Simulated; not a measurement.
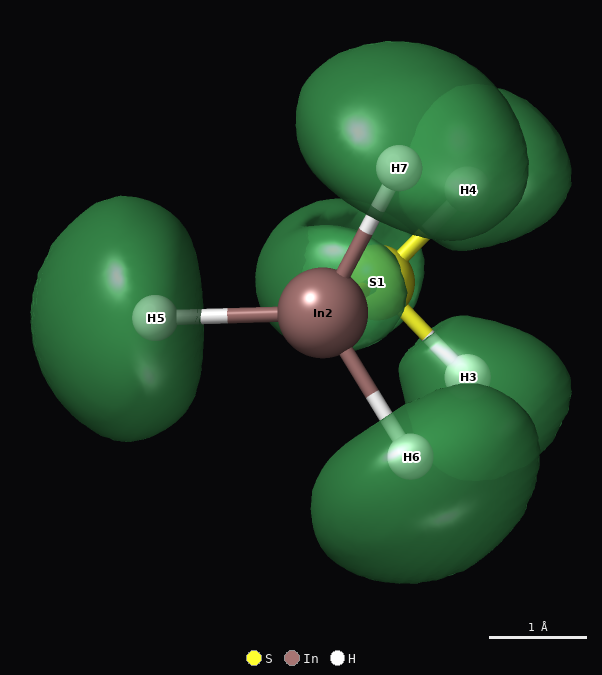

H₅InS (SMILES [SH2+][InH3-]). Isosurface of the ELF at 0.85 (green), seen at an oblique angle. Only the valence region is drawn (cores and ρ < 0.01 e/Å³ removed).

Core potentials replace the inner electrons of In.

All numbers below come from RKS PBE-D4/def2-SVP.

Input

```
crystal:
  periodic: [false, false, false]
  atoms:
    - { symbol: S, position_ang: [-0.5422, -1.4537, 0.021] }
    - { symbol: In, position_ang: [0.1205, 0.8851, -0.2058] }
    - { symbol: H, position_ang: [-0.9587, -1.6595, 1.2999] }
    - { symbol: H, position_ang: [0.5052, -2.2295, -0.3723] }
    - { symbol: H, position_ang: [-0.9532, 1.7414, -1.3898] }
    - { symbol: H, position_ang: [0.0358, 1.7131, 1.408] }
    - { symbol: H, position_ang: [1.8538, 0.9351, -0.8066] }
basis:
  gaussian: { orbitals: def2-SVP }
hamiltonian:
  xc: pbe
  dispersion: d4
relax:
  f_tol: 0.015
  max_steps: 40
output:
  orbitals: {}
```

Launched as:

```sh
dft run input.yaml --threads 1 --pin off --max-ram 2048MiB --backend cpu --events-out ev --progress --plain --runs-dir out
```

The fields are those of the relaxed geometry.

Q: Describe the localisation domains.

A: At this value the surface marks out five regions around hydrogen nuclei and one region wrapped around S (its valence shell).

Values along some short contacts:
In–S (2.91 Å): the ELF peaks at about 0.95 in the valence shell of S, 0.9 Å from its nucleus, and drops to about 0.10 between the two atoms. S–H (1.36 Å): the ELF climbs to about 1 towards the hydrogen, as it does in any bond to H.

Run time: the PBE-D4/def2-SVP relaxation behind this (7 atoms in its input) needed 19 s on one thread of Intel Xeon Platinum 8488C (Sapphire Rapids), with a peak memory of 0.13 GiB. The host was shared, and the program was a development build.
